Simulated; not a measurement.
**Be$_{32}$S$_{32}$H (charge +1): geometry relaxation (part 1 of 2)**

- system: Be$_{32}$S$_{32}$H (defect cell, 65 atoms in the cell, total charge +1)
- method: DFT, PBEsol, PAW, plane waves

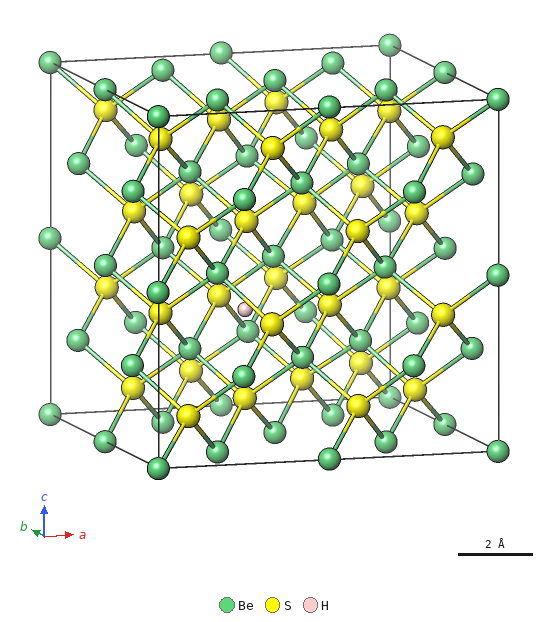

Figure 1. The starting structure (ball-and-stick view of the cell of the calculation, seen slightly off an axis).

Input file:
```yaml
crystal:
  lattice:
    - [9.675994, 0.000000, 0.000000]
    - [0.000000, 9.675994, 0.000000]
    - [0.000000, 0.000000, 9.675994]
  atoms:
    - { symbol: Be, position: [0.998912, 0.001398, 0.999171] }
    - { symbol: Be, position: [0.997810, 0.000095, 0.499868] }
    - { symbol: Be, position: [0.001925, 0.502858, 0.998408] }
    - { symbol: Be, position: [0.001428, 0.498599, 0.499610] }
    - { symbol: Be, position: [0.503377, 0.004295, 0.001262] }
    - { symbol: Be, position: [0.500260, 0.999133, 0.499224] }
    - { symbol: Be, position: [0.500558, 0.499691, 0.000500] }
    - { symbol: Be, position: [0.496416, 0.500598, 0.501355] }
    - { symbol: Be, position: [0.251147, 0.246883, 0.996367] }
    - { symbol: Be, position: [0.252220, 0.250837, 0.503594] }
    - { symbol: Be, position: [0.250257, 0.749109, 0.003716] }
    - { symbol: Be, position: [0.250570, 0.749955, 0.499259] }
    - { symbol: Be, position: [0.749287, 0.252807, 0.999505] }
    - { symbol: Be, position: [0.745676, 0.249761, 0.497002] }
    - { symbol: Be, position: [0.751249, 0.751054, 0.999079] }
    - { symbol: Be, position: [0.747847, 0.746796, 0.497265] }
    - { symbol: Be, position: [0.249163, 0.997777, 0.249097] }
    - { symbol: Be, position: [0.251089, 0.997085, 0.751992] }
    - { symbol: Be, position: [0.251124, 0.502325, 0.250488] }
    - { symbol: Be, position: [0.251042, 0.500550, 0.753176] }
    - { symbol: Be, position: [0.750152, 0.998816, 0.255010] }
    - { symbol: Be, position: [0.753008, 0.001734, 0.747963] }
    - { symbol: Be, position: [0.751727, 0.496920, 0.249582] }
    - { symbol: Be, position: [0.745286, 0.496802, 0.752376] }
    - { symbol: Be, position: [0.001471, 0.249510, 0.253499] }
    - { symbol: Be, position: [0.004115, 0.250728, 0.748554] }
    - { symbol: Be, position: [0.001551, 0.753185, 0.247821] }
    - { symbol: Be, position: [0.003227, 0.750963, 0.750218] }
    - { symbol: Be, position: [0.501551, 0.247143, 0.253016] }
    - { symbol: Be, position: [0.501503, 0.253433, 0.747299] }
    - { symbol: Be, position: [0.501430, 0.751282, 0.249296] }
    - { symbol: Be, position: [0.499798, 0.754631, 0.746771] }
    - { symbol: S, position: [0.126130, 0.123908, 0.123345] }
    - { symbol: S, position: [0.126839, 0.123898, 0.630585] }
    - { symbol: S, position: [0.123114, 0.625630, 0.126537] }
    - { symbol: S, position: [0.125371, 0.622711, 0.628524] }
    - { symbol: S, position: [0.626906, 0.124892, 0.127353] }
    - { symbol: S, position: [0.625356, 0.125785, 0.624058] }
    - { symbol: S, position: [0.621450, 0.627492, 0.128763] }
    - { symbol: S, position: [0.627408, 0.623625, 0.627377] }
    - { symbol: S, position: [0.372399, 0.375199, 0.123932] }
    - { symbol: S, position: [0.375998, 0.370930, 0.627380] }
    - { symbol: S, position: [0.372894, 0.874020, 0.124852] }
    - { symbol: S, position: [0.372982, 0.872063, 0.626238] }
    - { symbol: S, position: [0.872691, 0.373371, 0.123472] }
    - { symbol: S, position: [0.878958, 0.376571, 0.624092] }
    - { symbol: S, position: [0.873750, 0.876329, 0.121787] }
    - { symbol: S, position: [0.877595, 0.873996, 0.624521] }
    - { symbol: S, position: [0.372989, 0.125514, 0.371842] }
    - { symbol: S, position: [0.374438, 0.123411, 0.872896] }
    - { symbol: S, position: [0.375804, 0.623414, 0.376759] }
    - { symbol: S, position: [0.375495, 0.623354, 0.876713] }
    - { symbol: S, position: [0.876772, 0.125465, 0.374193] }
    - { symbol: S, position: [0.876135, 0.126883, 0.878375] }
    - { symbol: S, position: [0.874537, 0.623370, 0.374270] }
    - { symbol: S, position: [0.878406, 0.628483, 0.875617] }
    - { symbol: S, position: [0.124008, 0.374535, 0.378124] }
    - { symbol: S, position: [0.124732, 0.375913, 0.871839] }
    - { symbol: S, position: [0.125870, 0.876956, 0.373501] }
    - { symbol: S, position: [0.122589, 0.878121, 0.876747] }
    - { symbol: S, position: [0.622788, 0.375941, 0.376439] }
    - { symbol: S, position: [0.626896, 0.375855, 0.874069] }
    - { symbol: S, position: [0.623766, 0.874986, 0.375857] }
    - { symbol: S, position: [0.626227, 0.879944, 0.874282] }
    - { symbol: H, position: [0.374052, 0.377140, 0.375248] }
  symmetry: { detect: false }
kpoints:
  mp_grid: { grid: [1, 1, 1], shift: [0.25, 0.25, 0.25] }
hamiltonian:
  xc: pbesol
total_charge: 1
scf:
  occupations: { method: fermi_dirac, width: 0.01 }
relax:
  f_tol: 0.03
  max_steps: 80
  escape_saddle: false
  adjacent_minimum: "off"
output:
  forces: true
  eigenvalues: true
  populations: true
  charged_corrections: { epsilon: 7.1 }
  write_density: true
  write_potential: true
  elf: true
  volumetric_format: npy
```

Machine: 8 threads of Arm Neoverse-V2, 18 GiB of memory available, shared host.

Command:
```bash
dft run in.yaml --threads 8 --pin off --max-ram 17100MiB --runs-dir r --events-out ev --progress --plain
```

Output:
```
Pseudopotentials: kind: paw
Functional definition: PBEsol
  exchange = pbesol_x
  correlation = pbesol_c
Crystal: 65 atoms, lattice volume = 905.914 Å³
Basis set: ecut = 420 eV, 17773 PW (Γ), exchange–correlation on 144×144×144 points (8 copies of the dense FFT grid, shifted against one another)
Bands: 193, of which v1, the nominal top of the filled ones, is band 128 counted from 1 (127 counted from 0)
Symmetry: 1 space group operations
k-points: 1
Non-local potential: Be, projectors of the file, l = 0: 2, l = 1: 2, l = 2: 1
Non-local potential: S, projectors of the file, l = 0: 2, l = 1: 2, l = 2: 2
Non-local potential: H, projectors of the file, l = 0: 2, l = 1: 1
PAW form: soft (Blöchl's): semilocal exchange-correlation on the pseudo side does not see the compensation charge
PAW frozen core: Be, regenerated for the run's functional, and the local potential with it (the file was generated under x = pbe(κ = 0.804, μ = 0.2195149727645171), c = pbe(β = 0.06672455060314922))
PAW frozen core: S, regenerated for the run's functional, and the local potential with it (the file was generated under x = pbe(κ = 0.804, μ = 0.2195149727645171), c = pbe(β = 0.06672455060314922))
PAW one-centre angular grid: Be, 110 points (default); XC on 64 Gauss nodes
PAW one-centre angular grid: S, 110 points (default); XC on 64 Gauss nodes
PAW one-centre angular grid: H, 110 points (default); XC on 64 Gauss nodes
Initial density: superposition of atomic densities (neutral atoms scaled as one to the charged cell's electrons: chi_scale 0, normalization atom), corrected by the library's trained network
Initial wavefunctions: pseudopotential atomic-orbital guess
Functional: x = pbesol(κ = 0.804, μ = 0.12345679012345678), c = pbesol(β = 0.046)
SCF iter   1: F=—  HF=-31297.396507 eV  |F-HF|=—  |Δ(HF+E_count)|=         —  Δρ=1.06e-2  dr2=2.21e0  ethr=1.77e-3  ⟨swp⟩=10.0  Hψ=982  notcnv=0  defer=36
preconditioner: auto → Resta (q_TF=auto, 2.210 Å⁻¹)  ε∞=4.2  [insulator: Δε(μ)=1.474 eV  Ē_g=11.057 eV  σ=0.010 eV  W_gap=1.00  n_scr=170 (ndim 8)  ℏωp=19.7 eV  f_vac=0.000  D(μ)=0.00/eV (n_scr^D=0)  ε∞_Penn≈4.2]
SCF iter   2: F=—  HF=-31296.877471 eV  |F-HF|=—  |Δ(HF+E_count)|=   5.19e-1  Δρ=4.22e-3  dr2=2.74e-1  ethr=8.63e-4  ⟨swp⟩=3.0  Hψ=323  notcnv=0  defer=60
SCF iter   3: F=—  HF=-31296.805644 eV  |F-HF|=—  |Δ(HF+E_count)|=   7.18e-2  Δρ=9.83e-4  dr2=1.02e-2  ethr=1.07e-4  ⟨swp⟩=3.0  Hψ=236  notcnv=0  defer=61
SCF iter   4: F=—  HF=-31296.804451 eV  |F-HF|=—  |Δ(HF+E_count)|=   1.19e-3  Δρ=2.50e-4  dr2=7.37e-4  ethr=4.00e-6  ⟨swp⟩=4.0  Hψ=331  notcnv=0  defer=58
SCF iter   5: F=—  HF=-31296.804578 eV  |F-HF|=—  |Δ(HF+E_count)|=   1.27e-4  Δρ=4.79e-5  dr2=2.58e-5  ethr=2.88e-7  ⟨swp⟩=2.0  Hψ=231  notcnv=0  defer=58
SCF iter   6: F=-31296.804587 eV  HF=-31296.804587 eV  |F-HF|=3.67e-7  |Δ(HF+E_count)|=   8.97e-6  Δρ=1.28e-5  dr2=1.64e-6  ethr=8.79e-9  ⟨swp⟩=21.0  Hψ=1833  notcnv=0
SCF 1 converged in 6 iterations: F = -31296.804587 eV  dr2 = 1.64e-6
  greatest PAW one-centre occupation: 0.849 electrons in one spin orbital (limit 2), on the S atom at site 41 (counted from 0), in its partial waves of l = 0
relax step   1: F+E_penalty+E_count = -31296.80458720 eV  Δ(F+E_penalty+E_count) = +0.000e0 eV  max|allowed force component| = 8.922e-1 eV/Å  Δτ_max = 0.0000 Å  (6 SCF iters, dr2 threshold 2.25e-5 eV, accepted)
Initial density: handed on by an earlier stage of this run
Initial wavefunctions: those handed on with the density
iter 1 solved again at ethr=3.12e-5 eV; its pass at ethr=3.10e-3 eV (dr2=7.99e-2 eV) is discarded
SCF iter   1: F=—  HF=-31297.251422 eV  |F-HF|=—  |Δ(HF+E_count)|=         —  Δρ=2.82e-3  dr2=8.00e-2  ethr=3.12e-5  ⟨swp⟩=2.0  Hψ=568  notcnv=0  defer=58
preconditioner: auto → Resta (q_TF=auto, 2.210 Å⁻¹)  ε∞=4.2  [insulator: Δε(μ)=0.620 eV  Ē_g=11.070 eV  σ=0.010 eV  W_gap=1.00  n_scr=170 (ndim 8)  ℏωp=19.7 eV  f_vac=0.000  D(μ)=0.00/eV (n_scr^D=0)  ε∞_Penn≈4.2]
SCF iter   2: F=—  HF=-31297.236001 eV  |F-HF|=—  |Δ(HF+E_count)|=   1.54e-2  Δρ=1.46e-3  dr2=1.57e-2  ethr=3.12e-5  ⟨swp⟩=3.0  Hψ=238  notcnv=0  defer=58
SCF iter   3: F=—  HF=-31297.232566 eV  |F-HF|=—  |Δ(HF+E_count)|=   3.44e-3  Δρ=2.58e-4  dr2=6.38e-4  ethr=6.12e-6  ⟨swp⟩=3.0  Hψ=266  notcnv=0  defer=58
SCF iter   4: F=-31297.232499 eV  HF=-31297.232509 eV  |F-HF|=1.01e-5  |Δ(HF+E_count)|=   5.68e-5  Δρ=5.66e-5  dr2=3.87e-5  ethr=1.94e-8  ⟨swp⟩=17.0  Hψ=1850  notcnv=0
SCF 2 converged in 4 iterations: F = -31297.232499 eV  dr2 = 3.87e-5
  greatest PAW one-centre occupation: 0.849 electrons in one spin orbital (limit 2), on the S atom at site 40 (counted from 0), in its partial waves of l = 0
relax step   2: F+E_penalty+E_count = -31297.23249856 eV  Δ(F+E_penalty+E_count) = -4.279e-1 eV  max|allowed force component| = 4.667e-1 eV/Å  Δτ_max = 0.1036 Å  (4 SCF iters, dr2 threshold 4.98e-5 eV, accepted)
SCF iter   1: F=—  HF=-31297.521316 eV  |F-HF|=—  |Δ(HF+E_count)|=         —  Δρ=2.52e-3  dr2=1.11e-1  ethr=2.89e-4  ⟨swp⟩=3.0  Hψ=459  notcnv=0  defer=58
preconditioner: auto → Resta (q_TF=auto, 2.210 Å⁻¹)  ε∞=4.2  [insulator: Δε(μ)=0.915 eV  Ē_g=11.061 eV  σ=0.010 eV  W_gap=1.00  n_scr=170 (ndim 8)  ℏωp=19.7 eV  f_vac=0.000  D(μ)=0.00/eV (n_scr^D=0)  ε∞_Penn≈4.2]
SCF iter   2: F=—  HF=-31297.498552 eV  |F-HF|=—  |Δ(HF+E_count)|=   2.28e-2  Δρ=1.19e-3  dr2=1.53e-2  ethr=4.33e-5  ⟨swp⟩=3.0  Hψ=262  notcnv=0  defer=58
SCF iter   3: F=—  HF=-31297.495235 eV  |F-HF|=—  |Δ(HF+E_count)|=   3.32e-3  Δρ=3.57e-4  dr2=1.39e-3  ethr=5.97e-6  ⟨swp⟩=2.0  Hψ=238  notcnv=0  defer=58
SCF iter   4: F=—  HF=-31297.494531 eV  |F-HF|=—  |Δ(HF+E_count)|=   7.04e-4  Δρ=7.35e-5  dr2=6.91e-5  ethr=5.43e-7  ⟨swp⟩=2.0  Hψ=232  notcnv=0  defer=58
SCF iter   5: F=-31297.494525 eV  HF=-31297.494526 eV  |F-HF|=7.13e-7  |Δ(HF+E_count)|=   5.76e-6  Δρ=2.15e-5  dr2=5.37e-6  ethr=5.32e-9  ⟨swp⟩=17.0  Hψ=1715  notcnv=0
relax step   3: F+E_penalty+E_count = -31297.49452501 eV  Δ(F+E_penalty+E_count) = -2.620e-1 eV  max|allowed force component| = 8.845e-1 eV/Å  Δτ_max = 0.1957 Å  (5 SCF iters, dr2 threshold 1.36e-5 eV, accepted)
preconditioner: auto → Resta (q_TF=auto, 2.210 Å⁻¹)  ε∞=4.2  [insulator: Δε(μ)=1.272 eV  Ē_g=11.068 eV  σ=0.010 eV  W_gap=1.00  n_scr=170 (ndim 8)  ℏωp=19.7 eV  f_vac=0.000  D(μ)=0.00/eV (n_scr^D=0)  ε∞_Penn≈4.2]
relax step   4: F+E_penalty+E_count = -31297.75972249 eV  Δ(F+E_penalty+E_count) = -2.652e-1 eV  max|allowed force component| = 1.275e0 eV/Å  Δτ_max = 0.1955 Å  (5 SCF iters, dr2 threshold 1.00e-4 eV, accepted)
preconditioner: auto → Resta (q_TF=auto, 2.210 Å⁻¹)  ε∞=4.2  [insulator: Δε(μ)=1.759 eV  Ē_g=11.078 eV  σ=0.010 eV  W_gap=1.00  n_scr=170 (ndim 8)  ℏωp=19.7 eV  f_vac=0.000  D(μ)=0.00/eV (n_scr^D=0)  ε∞_Penn≈4.2]
relax step   5: F+E_penalty+E_count = -31298.08369167 eV  Δ(F+E_penalty+E_count) = -3.240e-1 eV  max|allowed force component| = 1.472e0 eV/Å  Δτ_max = 0.1955 Å  (4 SCF iters, dr2 threshold 1.00e-4 eV, accepted)
preconditioner: auto → Resta (q_TF=auto, 2.210 Å⁻¹)  ε∞=4.2  [insulator: Δε(μ)=2.386 eV  Ē_g=11.091 eV  σ=0.010 eV  W_gap=1.00  n_scr=170 (ndim 8)  ℏωp=19.7 eV  f_vac=0.000  D(μ)=0.00/eV (n_scr^D=0)  ε∞_Penn≈4.2]
relax step   6: F+E_penalty+E_count = -31298.43399402 eV  Δ(F+E_penalty+E_count) = -3.503e-1 eV  max|allowed force component| = 1.154e0 eV/Å  Δτ_max = 0.1951 Å  (4 SCF iters, dr2 threshold 1.00e-4 eV, accepted)
preconditioner: auto → Resta (q_TF=auto, 2.210 Å⁻¹)  ε∞=4.2  [insulator: Δε(μ)=3.056 eV  Ē_g=11.108 eV  σ=0.010 eV  W_gap=1.00  n_scr=170 (ndim 8)  ℏωp=19.7 eV  f_vac=0.000  D(μ)=0.00/eV (n_scr^D=0)  ε∞_Penn≈4.2]
relax step   7: F+E_penalty+E_count = -31298.67009448 eV  Δ(F+E_penalty+E_count) = -2.361e-1 eV  max|allowed force component| = 1.559e0 eV/Å  Δτ_max = 0.1951 Å  (4 SCF iters, dr2 threshold 1.00e-4 eV, accepted)
preconditioner: auto → Resta (q_TF=auto, 2.210 Å⁻¹)  ε∞=4.2  [insulator: Δε(μ)=3.216 eV  Ē_g=11.103 eV  σ=0.010 eV  W_gap=1.00  n_scr=170 (ndim 8)  ℏωp=19.7 eV  f_vac=0.000  D(μ)=0.00/eV (n_scr^D=0)  ε∞_Penn≈4.2]
relax step   8: F+E_penalty+E_count = -31298.79782457 eV  Δ(F+E_penalty+E_count) = -1.277e-1 eV  max|allowed force component| = 6.701e-1 eV/Å  Δτ_max = 0.2000 Å  (4 SCF iters, dr2 threshold 1.00e-4 eV, accepted)
preconditioner: auto → Resta (q_TF=auto, 2.210 Å⁻¹)  ε∞=4.2  [insulator: Δε(μ)=3.381 eV  Ē_g=11.100 eV  σ=0.010 eV  W_gap=1.00  n_scr=170 (ndim 8)  ℏωp=19.7 eV  f_vac=0.000  D(μ)=0.00/eV (n_scr^D=0)  ε∞_Penn≈4.2]
relax step   9: F+E_penalty+E_count = -31298.87912052 eV  Δ(F+E_penalty+E_count) = -8.130e-2 eV  max|allowed force component| = 2.855e-1 eV/Å  Δτ_max = 0.1957 Å  (4 SCF iters, dr2 threshold 8.29e-5 eV, accepted)
preconditioner: auto → Resta (q_TF=auto, 2.210 Å⁻¹)  ε∞=4.2  [insulator: Δε(μ)=3.462 eV  Ē_g=11.102 eV  σ=0.010 eV  W_gap=1.00  n_scr=170 (ndim 8)  ℏωp=19.7 eV  f_vac=0.000  D(μ)=0.00/eV (n_scr^D=0)  ε∞_Penn≈4.2]
relax step  10: F+E_penalty+E_count = -31298.93919159 eV  Δ(F+E_penalty+E_count) = -6.007e-2 eV  max|allowed force component| = 1.460e-1 eV/Å  Δτ_max = 0.2000 Å  (5 SCF iters, dr2 threshold 1.48e-5 eV, accepted)
preconditioner: auto → Resta (q_TF=auto, 2.210 Å⁻¹)  ε∞=4.2  [insulator: Δε(μ)=3.275 eV  Ē_g=11.102 eV  σ=0.010 eV  W_gap=1.00  n_scr=170 (ndim 8)  ℏωp=19.7 eV  f_vac=0.000  D(μ)=0.00/eV (n_scr^D=0)  ε∞_Penn≈4.2]
relax step  11: F+E_penalty+E_count = -31298.98346048 eV  Δ(F+E_penalty+E_count) = -4.427e-2 eV  max|allowed force component| = 3.643e-1 eV/Å  Δτ_max = 0.1952 Å  (5 SCF iters, dr2 threshold 3.87e-6 eV, accepted)
preconditioner: auto → Resta (q_TF=auto, 2.210 Å⁻¹)  ε∞=4.2  [insulator: Δε(μ)=3.127 eV  Ē_g=11.107 eV  σ=0.010 eV  W_gap=1.00  n_scr=170 (ndim 8)  ℏωp=19.7 eV  f_vac=0.000  D(μ)=0.00/eV (n_scr^D=0)  ε∞_Penn≈4.2]
  greatest PAW one-centre occupation: 0.853 electrons in one spin orbital (limit 2), on the S atom at site 40 (counted from 0), in its partial waves of l = 0
relax step  12: F+E_penalty+E_count = -31299.01952576 eV  Δ(F+E_penalty+E_count) = -3.607e-2 eV  max|allowed force component| = 2.359e-1 eV/Å  Δτ_max = 0.2000 Å  (4 SCF iters, dr2 threshold 3.47e-5 eV, accepted)
SCF iter   1: F=—  HF=-31299.034201 eV  |F-HF|=—  |Δ(HF+E_count)|=         —  Δρ=2.88e-3  dr2=5.17e-2  ethr=1.73e-4  ⟨swp⟩=5.0  Hψ=640  notcnv=0  defer=61
preconditioner: auto → Resta (q_TF=auto, 2.210 Å⁻¹)  ε∞=4.2  [insulator: Δε(μ)=3.085 eV  Ē_g=11.109 eV  σ=0.010 eV  W_gap=1.00  n_scr=170 (ndim 8)  ℏωp=19.7 eV  f_vac=0.000  D(μ)=0.00/eV (n_scr^D=0)  ε∞_Penn≈4.2]
SCF iter   2: F=—  HF=-31299.026295 eV  |F-HF|=—  |Δ(HF+E_count)|=   7.91e-3  Δρ=1.50e-3  dr2=1.19e-2  ethr=2.02e-5  ⟨swp⟩=2.0  Hψ=322  notcnv=0  defer=61
SCF iter   3: F=—  HF=-31299.024653 eV  |F-HF|=—  |Δ(HF+E_count)|=   1.64e-3  Δρ=1.60e-4  dr2=1.78e-4  ethr=4.63e-6  ⟨swp⟩=2.0  Hψ=264  notcnv=0  defer=61
SCF iter   4: F=-31299.024681 eV  HF=-31299.024680 eV  |F-HF|=1.24e-6  |Δ(HF+E_count)|=   2.73e-5  Δρ=3.34e-5  dr2=1.27e-5  ethr=9.11e-9  ⟨swp⟩=18.0  Hψ=1766  notcnv=0
SCF 13 converged in 4 iterations: F = -31299.024681 eV  dr2 = 1.27e-5
relax step  13: F+E_penalty+E_count = -31299.02468119 eV  Δ(F+E_penalty+E_count) = -5.155e-3 eV  max|allowed force component| = 2.979e-1 eV/Å  Δτ_max = 0.1596 Å  (4 SCF iters, dr2 threshold 2.33e-5 eV, accepted)
SCF iter   1: F=—  HF=-31299.033862 eV  |F-HF|=—  |Δ(HF+E_count)|=         —  Δρ=8.93e-4  dr2=6.47e-3  ethr=1.44e-5  ⟨swp⟩=5.0  Hψ=470  notcnv=0  defer=61
preconditioner: auto → Resta (q_TF=auto, 2.210 Å⁻¹)  ε∞=4.2  [insulator: Δε(μ)=3.086 eV  Ē_g=11.112 eV  σ=0.010 eV  W_gap=1.00  n_scr=170 (ndim 8)  ℏωp=19.7 eV  f_vac=0.000  D(μ)=0.00/eV (n_scr^D=0)  ε∞_Penn≈4.2]
SCF iter   2: F=—  HF=-31299.031953 eV  |F-HF|=—  |Δ(HF+E_count)|=   1.91e-3  Δρ=4.28e-4  dr2=1.21e-3  ethr=2.53e-6  ⟨swp⟩=2.0  Hψ=322  notcnv=0  defer=61
SCF iter   3: F=—  HF=-31299.031733 eV  |F-HF|=—  |Δ(HF+E_count)|=   2.20e-4  Δρ=6.53e-5  dr2=2.83e-5  ethr=4.73e-7  ⟨swp⟩=2.0  Hψ=261  notcnv=0  defer=61
SCF iter   4: F=-31299.031734 eV  HF=-31299.031734 eV  |F-HF|=1.02e-8  |Δ(HF+E_count)|=   1.34e-6  Δρ=1.09e-5  dr2=1.27e-6  ethr=1.11e-8  ⟨swp⟩=18.0  Hψ=1730  notcnv=0
SCF 14 converged in 4 iterations: F = -31299.031734 eV  dr2 = 1.27e-6
  greatest PAW one-centre occupation: 0.854 electrons in one spin orbital (limit 2), on the S atom at site 40 (counted from 0), in its partial waves of l = 0
relax step  14: F+E_penalty+E_count = -31299.03173400 eV  Δ(F+E_penalty+E_count) = -7.053e-3 eV  max|allowed force component| = 6.960e-2 eV/Å  Δτ_max = 0.0385 Å  (4 SCF iters, dr2 threshold 3.72e-5 eV, accepted)
SCF iter   1: F=—  HF=-31299.032679 eV  |F-HF|=—  |Δ(HF+E_count)|=         —  Δρ=3.52e-4  dr2=9.80e-4  ethr=4.29e-6  ⟨swp⟩=3.0  Hψ=366  notcnv=0  defer=61
preconditioner: auto → Resta (q_TF=auto, 2.210 Å⁻¹)  ε∞=4.2  [insulator: Δε(μ)=3.097 eV  Ē_g=11.110 eV  σ=0.010 eV  W_gap=1.00  n_scr=170 (ndim 8)  ℏωp=19.7 eV  f_vac=0.000  D(μ)=0.00/eV (n_scr^D=0)  ε∞_Penn≈4.2]
SCF iter   2: F=—  HF=-31299.032488 eV  |F-HF|=—  |Δ(HF+E_count)|=   1.91e-4  Δρ=1.81e-4  dr2=1.97e-4  ethr=3.83e-7  ⟨swp⟩=2.0  Hψ=223  notcnv=0  defer=61
SCF iter   3: F=—  HF=-31299.032435 eV  |F-HF|=—  |Δ(HF+E_count)|=   5.36e-5  Δρ=2.50e-5  dr2=4.00e-6  ethr=7.70e-8  ⟨swp⟩=2.0  Hψ=253  notcnv=0  defer=61
SCF iter   4: F=—  HF=-31299.032224 eV  |F-HF|=—  |Δ(HF+E_count)|=   2.11e-4  Δρ=4.10e-6  dr2=2.10e-7  ethr=1.56e-9  ⟨swp⟩=2.0  Hψ=260  notcnv=0  defer=61
SCF iter   5: F=-31299.032224 eV  HF=-31299.032224 eV  |F-HF|=3.49e-10  |Δ(HF+E_count)|=   2.68e-8  Δρ=1.30e-6  dr2=2.29e-8  ethr=3.91e-11  ⟨swp⟩=15.0  Hψ=1392  notcnv=0
SCF 15 converged in 5 iterations: F = -31299.032224 eV  dr2 = 2.29e-8
relax step  15: F+E_penalty+E_count = -31299.03222382 eV  Δ(F+E_penalty+E_count) = -4.898e-4 eV  max|allowed force component| = 2.861e-2 eV/Å  Δτ_max = 0.0169 Å  (5 SCF iters, accepted)
```

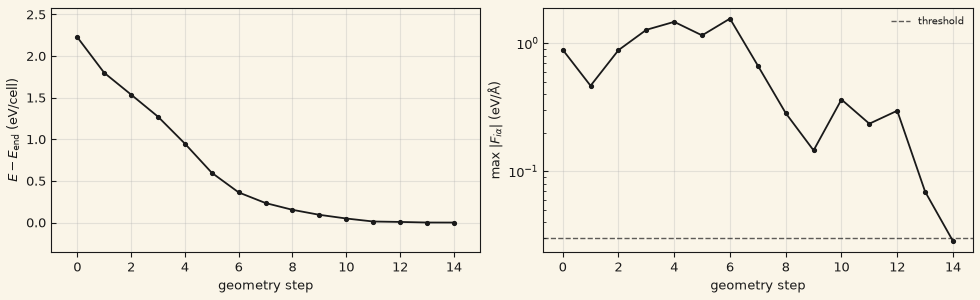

Figure 2. Progress of the relaxation, step by step (the first geometry is step 0 here and step 1 in the log).
